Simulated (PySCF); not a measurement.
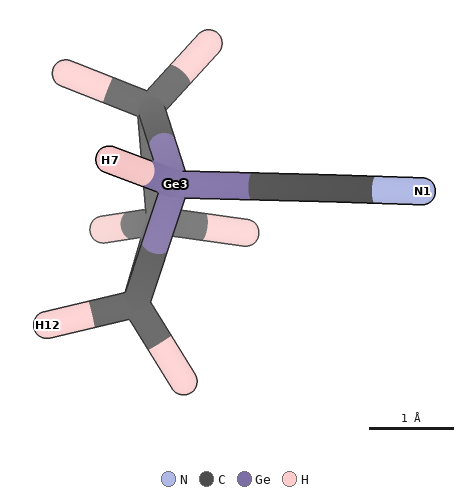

Fig. 1: The input geometry (stick view, seen at a tilt; atoms are numbered from 1 in the order of the input). Sticks mark near contacts. Bond lengths as drawn: C–C 1.54 Å, C–Ge 1.93 to 2.00 Å, C–H 1.09 Å, C–N 1.15 Å and Ge–H 1.52 Å.

**NMR shielding calculation of C4H7GeN**

The run: NMR shielding calculation of C4H7GeN, SMILES N#[C][GeH]1[CH2]C[CH2]1. Method and program: GIAO PBE0/pcSseg-1 NMR shielding, non-relativistic, gas phase (PySCF 2.14.0).

The geometry comes from this level: GFN2-xTB. Figures and captions count atoms from 1; the log counts them from 0 in places.

What the program printed:
```
coarse grid: 50560 points
cycle   1  E = -2287.4839802869  dE = -5.669e-02  |g| = 9.915e-01  |ddm| = 3.430e+00
cycle   2  E = -2287.2930461323  dE =  1.909e-01  |g| = 1.336e+00  |ddm| = 1.375e+00
cycle   3  E = -2287.5619739208  dE = -2.689e-01  |g| = 3.866e-01  |ddm| = 1.025e+00
cycle   4  E = -2287.5926039617  dE = -3.063e-02  |g| = 9.651e-02  |ddm| = 2.393e-01
cycle   5  E = -2287.5942437501  dE = -1.640e-03  |g| = 2.193e-02  |ddm| = 7.378e-02
cycle   6  E = -2287.5943756441  dE = -1.319e-04  |g| = 4.374e-03  |ddm| = 2.241e-02
cycle   7  E = -2287.5943791590  dE = -3.515e-06  |g| = 8.803e-04  |ddm| = 4.417e-03
final grid: 106472 points
cycle   8  E = -2287.5943582360  dE = -7.750e-08  |g| = 8.298e-04  |ddm| = 2.304e-03
cycle   9  E = -2287.5943582437  dE = -7.704e-09  |g| = 9.093e-04  |ddm| = 1.613e-03
cycle  10  E = -2287.5943583781  dE = -1.344e-07  |g| = 1.330e-04  |ddm| = 7.216e-04
cycle  11  E = -2287.5943583813  dE = -3.228e-09  |g| = 6.309e-05  |ddm| = 1.234e-04
cycle  12  E = -2287.5943583821  dE = -7.758e-10  |g| = 4.679e-06  |ddm| = 3.290e-05
```

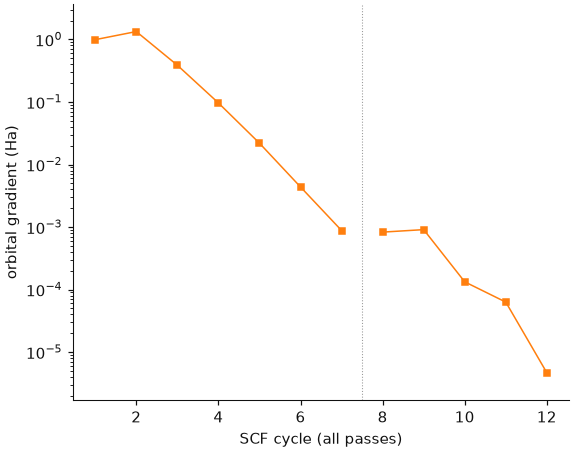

Fig. 2: Convergence of the self-consistent field: orbital gradient against the SCF cycle. The dotted line marks the change from a coarse to the final integration grid. The first 7 cycles use a coarse grid, the final grid takes over at cycle 8, and the field converges after 12 cycles in all.

```
converged SCF energy = -2287.5943583821

GIAO shielding tensors (ppm)
atom      isotropic    diamagn.    paramagn.     s11        s22        s33       span
  0 N      -98.635     337.609    -436.244   -294.872   -294.334    293.303    588.175
  1 C       63.196     263.235    -200.039    -51.589    -50.077    291.255    342.844
  2 Ge    1426.973    2754.622   -1327.649   1346.803   1425.082   1509.035    162.232
  3 C      159.785     250.890     -91.105    126.367    169.883    183.107     56.740
  4 C      160.714     248.990     -88.276    137.356    170.978    173.809     36.453
  5 C      159.765     250.851     -91.087    126.151    169.920    183.223     57.072
  6 H       26.151      26.808      -0.657     19.206     21.527     37.719     18.513
  7 H       29.625      30.079      -0.453     25.451     26.275     37.150     11.699
  8 H       29.499      30.292      -0.793     25.886     27.408     35.202      9.316
  9 H       29.553      29.964      -0.411     24.801     26.723     37.134     12.333
 10 H       29.048      31.362      -2.314     26.087     27.046     34.010      7.923
 11 H       29.483      30.281      -0.797     25.874     27.386     35.191      9.317
 12 H       29.616      30.094      -0.478     25.445     26.280     37.123     11.678
```

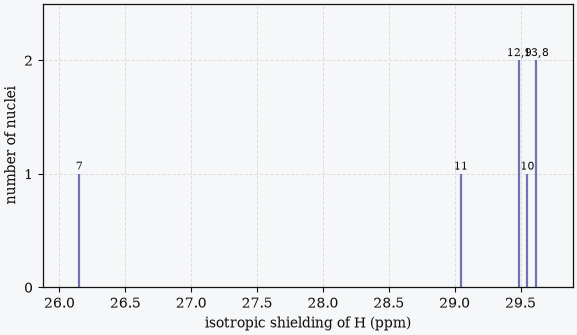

Fig. 3: Isotropic shieldings of the hydrogen nuclei in this fixed geometry, labelled by atom number; shielding grows to the right, so chemical shift grows to the left. The least shielded is H7 (26.2 ppm), the most shielded H8 (29.6 ppm).

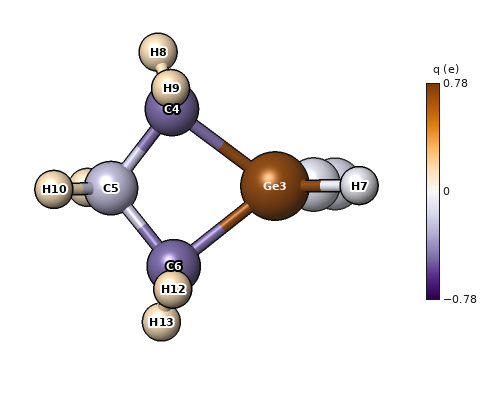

Fig. 4: IAO charges, as the colour of each atom (ball-and-stick view, seen at a tilt; atoms are numbered from 1 in the order of the input). By element: N −0.20, C −0.49 to −0.13, Ge +0.74 and H −0.07 to +0.15 e.

This output came from the following input.

Input file:
```
{"job": {"kind": "nmr", "xc": "PBE0", "basis": "pcSseg-1", "pop": true}, "charge": 0, "multiplicity": 1}
N      3.356064    -0.941758    -0.694170
C      2.467983    -0.406715    -0.208239
Ge     0.949285     0.467925     0.588892
C     -0.456143     1.011954    -0.719144
C     -1.178278    -0.325389    -0.464498
C     -0.602680    -0.748377     0.901261
H      1.540841     1.395192     1.641660
H     -0.209149     1.201853    -1.760860
H     -1.035992     1.853858    -0.343579
H     -2.265223    -0.242838    -0.473097
H     -0.890938    -1.050747    -1.226310
H     -1.224326    -0.394849     1.722663
H     -0.455830    -1.819622     1.017693
```

The first line tells a small driver script what to run in PySCF; the rest is the geometry in Å.

Launched with:
```bash
OMP_NUM_THREADS=1 python <driver script> task.json out
```

Key numbers:

| quantity | value |
| --- | --- |
| outcome | converged |
| total energy | −2287.594358 hartree |
| HOMO | −8.38 eV |
| LUMO | −0.69 eV |
| dipole moment | 4.26 D |
| isotropic shielding, N | −98.6 ppm |
| isotropic shielding, C | 63.2 to 160.7 ppm |
| isotropic shielding, Ge | 1427.0 ppm |
| isotropic shielding, H | 26.2 to 29.6 ppm |
| hardware | 1 CPU thread, shared host |
| wall time | 16 s |
| peak memory | 0.86 GiB |

Settings chosen away from the usual ones: PBE0/pcSseg-1. Spin–orbit coupling is left out, which matters for the heavy atoms.

Hardware used: one thread of Arm Neoverse V2. The machine was shared with other jobs.
